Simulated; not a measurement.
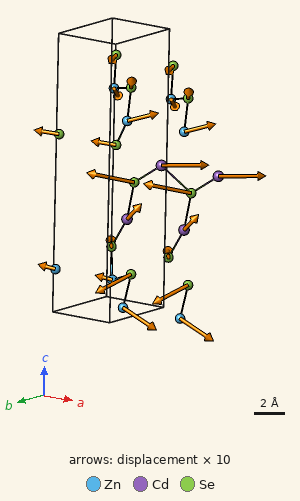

A relaxation of a crystal of Zn$_{2}$CdSe$_{3}$ (a generated structure, set up in P1) (coarse preliminary run). The starting structure is drawn; orange arrows show the displacements (the part carried along by the change of the cell is left out), magnified 10 times.

Style: ball-and-stick. Shown: the cell of the calculation, repeated 2 × 1 × 1 with one cell outlined, from a free direction.

These are results of DFT PBE, scalar-relativistic, plane waves, PAW, not measurements. Set-up: plane-wave cutoff 420 eV; k-point mesh 6 × 6 × 1; occupations gaussian; smearing width 0.1 eV; no spin polarisation; cell and atoms relaxed; force threshold 0.025 eV/Å; at most 60 steps.

Q: Describe the change and its energy.

A: The atom that moves furthest relative to the cell is a Se atom (0.37 Å along −a). Largest moves by element: Se 0.37 Å, Cd 0.33 Å, Zn 0.30 Å. The drawn cell changes as follows: a 4.247 → 4.147 Å (−2.3 %), b 4.272 → 4.148 Å (−2.9 %), c 20.447 → 20.587 Å (+0.7 %), α 92.6° → 90.0°, β 88.7° → 90.0°, γ 122.2° → 120.0°; the volume changes by −2.2 %. Some distances before and after: Cd–Se 3.155 → 2.627 Å, Cd–Se 2.156 → 2.628 Å, Se–Zn 2.971 → 2.522 Å, Se–Zn 2.913 → 2.522 Å. Among the angles between lasting bonds that change: Se–Cd–Se 132.1° → 114.5°, Se–Cd–Se 87.5° → 104.2°, Cd–Se–Cd 87.5° → 104.2°. The space group, which depends on the tolerance, stays P1 (No. 1). Over 4 accepted moves (5 points after the start) the energy falls by 205 meV per atom. Largest force component: 4.7 eV/Å at the start, 0.023 eV/Å at the end. The pressure goes from 1.99 to 0.01 GPa. At 1 point the geometry stayed and the basis and grid were re-selected for the new cell (energy shift of 0.2 meV per atom at most each time). Cost: 2.5 min on 4 threads of Arm Neoverse V2, with other jobs on the host, peak memory 1.4 GiB.
